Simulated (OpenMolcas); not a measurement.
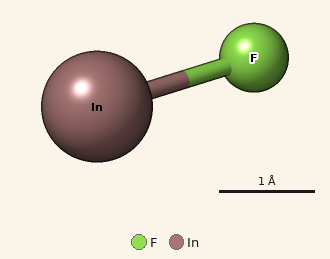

**Figure 1.** The structure (ball-and-stick view, seen at an oblique angle). Sticks mark near contacts. Bond lengths as drawn: F–In 1.99 Å.

# InF: single-point calculation (part 1 of 2)

- system: InF, SMILES [F][In]
- method: CCSD(T)/def2-TZVP, RHF (OpenMolcas 26.06)

The geometry comes from this level: PBE0-D4/def2-TZVP.

**What the program printed**
```
--- Start Module: gateway ---

                                              &GATEWAY

                       available to each process: 1.9 GB of memory, 1 thread

 Basis Set     1 Label: F.DEF2-TZVP
 Basis set is read from library:.
 basistype.tbl is not found

 Basis Set     2 Label: IN.DEF2-TZVP
 Basis set is read from library:.
 basistype.tbl is not found

++    Symmetry information:
      ---------------------

                    Character Table for C1

                             E
                    a        1  x, y, xy, Rz, z, xz, Ry, yz, Rx, I
--

++    Basis set information:
      ----------------------

      Basis set label: F.DEF2-TZVP.........

      Electronic valence basis set:
      ------------------
      Associated Effective Charge   9.000000 au
      Associated Actual Charge      9.000000 au
      Nuclear Model: Point charge

      Shell  nPrim  nBasis  Cartesian Spherical Contaminant
         s      11       5        X
         p       6       3        X
         d       2       2                 X
         f       1       1                 X

      Basis set label: IN.DEF2-TZVP....ECP.....

      Electronic valence basis set:
      ------------------
      Associated Effective Charge  21.000000 au
      Associated Actual Charge     49.000000 au
      Nuclear Model: Point charge

      Shell  nPrim  nBasis  Cartesian Spherical Contaminant
         s      10       6        X
         p       9       5        X
         d       8       3                 X
         f       2       2                 X

      Pseudo Potential specification:
      =======================================

      Number of Core Electrons:  28

      Potential  nTerms
           H       2
         s-H       4
         p-H       6
         d-H       6

      Effective Core Potential specification:
      =======================================
--

++    Molecular structure info:
      -------------------------

                    ************************************************
                    **** Cartesian Coordinates / bohr, angstrom ****
                    ************************************************

     Center  Label                x              y              z                     x              y              z
        1      F1               0.000000       0.000000       0.030066              0.000000       0.000000       0.015910
        2      IN2              0.000000       0.000000       3.797556              0.000000       0.000000       2.009580
--

            Nuclear Potential Energy             50.16602186 au

--- Stop Module: gateway /rc=_RC_ALL_IS_WELL_ ---

--- Start Module: seward ---

                                              &SEWARD

                       available to each process: 1.9 GB of memory, 1 thread

               SEWARD will generate:
                  Multipole Moment integrals up to order  2
                  Kinetic Energy integrals
                  Nuclear Attraction integrals (point charge)
                  One-Electron Hamiltonian integrals modified with ECP contributions
                  Velocity integrals
                  Pseudo Potential integrals
                  Orbital angular momentum around (  0.0000   0.0000   3.2630 )
                  Velocity quadrupole around (  0.0000   0.0000   3.2630 )
                  Two-Electron Repulsion integrals

                   Integrals are discarded if absolute value <: 1.00E-14
                   Integral cutoff threshold is set to       <: 1.00E-16

            Nuclear Potential Energy             50.16602186 au

      Basis set specifications :
      Symmetry species         a
      Basis functions           81

--- Stop Module: seward /rc=_RC_ALL_IS_WELL_ ---
--- Module seward spent 1 second ---

--- Start Module: scf ---

                                                &SCF

                       available to each process: 1.9 GB of memory, 1 thread

++    Input section:
      --------------

      Header of the integral files:

      Cartesian coordinates in angstrom:
      -----------------------------------------------------
      No.  Label        X            Y            Z
      -----------------------------------------------------
       1   F1         0.00000000   0.00000000   0.01591000
       2   IN2        0.00000000   0.00000000   2.00958000
      -----------------------------------------------------
      Nuclear repulsion energy =   50.16602186
--

++    Orbital specifications:
      -----------------------

      Symmetry species               1
                                     a
      Frozen orbitals                0
      Occupied orbitals             15
      Secondary orbitals            66
      Deleted orbitals               0
      Total number of orbitals      81
      Number of basis functions     81
--

      Molecular charge                           0.000

++    Optimization specifications:
      ----------------------------

      SCF Algorithm: Conventional
      Minimized density differences are used
      Number of density matrices in core                 5
      Maximum number of NDDO SCF iterations            400
      Maximum number of HF SCF iterations              400
      Threshold for SCF energy change             1.00E-09
      Threshold for density matrix                1.00E-04
      Threshold for Fock matrix                   1.50E-04
      Threshold for linear dependence             1.00E-09
      Threshold at which DIIS is turned on        1.50E-01
      Maximum depth in the DIIS procedure                5
      Maximum depth in the BFGS Hessian update          30
      Threshold at which QNR/C2DIIS is turned on  7.50E-02
      Threshold for Norm(delta) (QNR/C2DIIS)      1.00E-03
      All orbitals punched on: SCFORB
--

      Input vectors read from INPORB
      Orbital file label: *Guess orbitals

++ Convergence information
                                   SCF        iterations: Energy and convergence statistics

Iter     Tot. SCF        One-elec.       Two-elec.     Energy      Max Dij or  Max Fij      DNorm      TNorm      AccCon     Time
         Energy          Energy          Energy        Change      Delta Norm                                                in Sec.
   1  -256.944820405  -543.261788014   236.150945754   0.00E+00    5.42E-01*   1.40E+01*    8.20E+01   1.46E+02   None         0.
   2  -288.627088808  -575.163028545   236.369917882  -3.17E+01*   1.44E-01*   3.94E-01*    7.81E+00   1.45E+02   EDIIS        0.
   3  -288.704483223  -576.762404905   237.891899826  -7.74E-02*   6.45E-02*   8.35E-02*    1.12E+00   1.46E+02   c2DIIS       0.
   4  -288.742404317  -575.041196018   236.132769846  -3.79E-02*   9.30E-02*   4.88E-02*    3.89E-01   1.45E+02   QNRc2DIIS    0.
   5  -288.749120736  -576.318605092   237.403462501  -6.72E-03*   3.64E-02*   3.73E-02*    9.68E-02   1.46E+02   QNRc2DIIS    0.
   6  -288.755920388  -575.771406401   236.849464157  -6.80E-03*   3.86E-03*   8.55E-04*    2.65E-02   1.46E+02   QNRc2DIIS    0.
   7  -288.755943390  -575.766359111   236.844393866  -2.30E-05*   1.70E-03*   3.15E-04*    1.17E-02   1.46E+02   QNRc2DIIS    0.
   8  -288.755946133  -575.757962868   236.835994879  -2.74E-06*   2.85E-04    1.07E-04     2.73E-03   1.46E+02   QNRc2DIIS    0.
   9  -288.755946317  -575.762780970   236.840812798  -1.84E-07*   4.93E-05    2.18E-05     9.54E-04   1.46E+02   QNRc2DIIS    0.
  10  -288.755946324  -575.762180488   236.840212308  -7.71E-09*   1.69E-05    4.02E-06     1.72E-04   1.46E+02   QNRc2DIIS    0.
  11  -288.755946325  -575.762182649   236.840214469  -4.26E-10    3.89E-06    9.44E-07     9.19E-05   1.46E+02   QNRc2DIIS    0.

       Convergence after  11 Iterations
--

 *****************************************************************************************************************************
 *                                             SCF/KS-DFT Program, Final results                                             *
 *                                                       Final Results                                                       *
 *****************************************************************************************************************************

::    Total SCF energy                               -288.7559463248
      One-electron energy                            -575.7621826493
      Two-electron energy                             236.8402144690
      Nuclear repulsion energy                         50.1660218556
      Kinetic energy (interpolated)                   172.9830288165
      Virial theorem                                    1.6692732709
      Total spin, S(S+1)                                0.0000000000
      Total spin, S                                     0.0000000000
      Max non-diagonal density matrix element           0.0000035697
      Max non-diagonal Fock matrix element              0.0000004570

      All orbitals with orbital energies smaller than  E(LUMO)+0.5 are printed

++    Molecular orbitals:
      -------------------

      Title: SCF orbitals

      Molecular orbitals for symmetry species 1: a

          Orbital            1         2         3         4         5         6         7         8         9        10
          Energy          -26.1785   -5.3833   -3.6397   -3.6397   -3.6318   -1.4510   -1.0274   -1.0274   -1.0201   -1.0201
          Occ. No.          2.0000    2.0000    2.0000    2.0000    2.0000    2.0000    2.0000    2.0000    2.0000    2.0000

          Orbital           11        12        13        14        15        16        17        18        19        20
          Energy           -1.0177   -0.5773   -0.5379   -0.5379   -0.3510    0.0200    0.0200    0.0693    0.1484    0.1484
          Occ. No.          2.0000    2.0000    2.0000    2.0000    2.0000    0.0000    0.0000    0.0000    0.0000    0.0000

          Orbital           21        22        23        24        25        26        27
          Energy            0.1983    0.2612    0.2612    0.2768    0.3038    0.3038    0.3406
          Occ. No.          0.0000    0.0000    0.0000    0.0000    0.0000    0.0000    0.0000

--

++    Molecular charges:
      ------------------

      Mulliken charges per centre and basis function type
      ---------------------------------------------------

                F1      IN2
      1s       3.9614  3.8886
      2px      1.9327  2.0330
      2pz      1.8224  2.2916
      2py      1.9327  2.0330
      3d2+     0.0000  2.0000
      3d1+     0.0010  2.0219
      3d0      0.0019  2.0224
      3d1-     0.0010  2.0219
      3d2-     0.0000  2.0000
      4f3+     0.0000  0.0000
      4f2+     0.0000  0.0000
      4f1+     0.0000  0.0114
      4f0      0.0000  0.0116
      4f1-     0.0000  0.0114
      4f2-     0.0000  0.0000
      4f3-     0.0000  0.0000
      Total    9.6533 20.3467

      N-E     -0.6533  0.6533

      Total electronic charge=   30.000000

      Total            charge=   -0.000000
--

++    Molecular properties:
      ---------------------

      Charge (e):
                      =   -0.0000
      Dipole Moment (debye):
      Origin of the operator (angstrom)=    0.0000    0.0000    1.7267
                   X= -5.8191E-16               Y=  1.2852E-15               Z=  3.2783E+00           Total=  3.2783E+00
      Quadrupole Moment (debye*angstrom):
      Origin of the operator (angstrom)=    0.0000    0.0000    1.7267
                  XX= -2.5180E+01              XY=  3.7504E-15              XZ=  1.4890E-15              YY= -2.5180E+01
                  YZ=  7.1943E-16              ZZ= -3.6949E+01
      In traceless form (debye*angstrom)
                  XX=  5.8844E+00              XY=  5.6256E-15              XZ=  2.2334E-15              YY=  5.8844E+00
                  YZ=  1.0791E-15              ZZ= -1.1769E+01
--

--- Stop Module: scf /rc=_RC_ALL_IS_WELL_ ---
--- Module scf spent 1 second ---

--- Start Module: rasscf ---

                                              &RASSCF

                       available to each process: 1.9 GB of memory, 1 thread

      Header of the ONEINT file:
      --------------------------

      OrdInt status: non-squared

      Cartesian coordinates in angstrom:
      -----------------------------------------------------
      No.  Label        X            Y            Z
      -----------------------------------------------------
       1   F1         0.00000000   0.00000000   0.01591000
       2   IN2        0.00000000   0.00000000   2.00958000
      -----------------------------------------------------
      Nuclear repulsion energy =   50.16602186

++    Wave function specifications:
      -----------------------------

      Number of closed shell electrons          30
      Number of electrons in active shells       0
      Max number of holes in RAS1 space          0
      Max nr of electrons in RAS3 space          0
      Number of inactive orbitals               15
      Number of active orbitals                  0
      Number of secondary orbitals              66
      Spin quantum number                      0.0
      State symmetry                             1
--

++    Orbital specifications:
      -----------------------

      Symmetry species                           1
                                                 a
      Frozen orbitals                            0
      Inactive orbitals                         15
      Active orbitals                            0
      RAS1 orbitals                              0
      RAS2 orbitals                              0
      RAS3 orbitals                              0
      Secondary orbitals                        66
      Deleted orbitals                           0
      Number of basis functions                 81
--

++    CI expansion specifications:
      ----------------------------

      Number of CSFs                             1
      Number of spin combinations                1
      Number of determinants                     1
      Number of root(s) required                 1
      Root chosen for geometry opt.              1
      CI root used                               1

      highest root included in the CI            1
      max. size of the explicit Hamiltonian      1
--

++    Optimization specifications:
      ----------------------------

      RASSCF algorithm: Conventional
      Maximum number of macro iterations       200
      Maximum number of SX iterations          100
      Threshold for RASSCF energy            1.000E-08
      Threshold for max MO rotation          1.000E-01
      Threshold for max BLB element          1.000E-04
      Level shift parameter                  5.000E-01
      Make Quasi-Newton update
--

      The MO-coefficients are taken from the file:
      job.ScfOrb
      Title: SCF orbitals

      Total molecular charge    0.00
```

Time and hardware: the OpenMolcas run behind this (2 atoms in its input) took 30 s (wall time) on one thread of Arm Neoverse V1. Launch command: `pymolcas job.input > job.log`. The host was shared, so the time is rough.
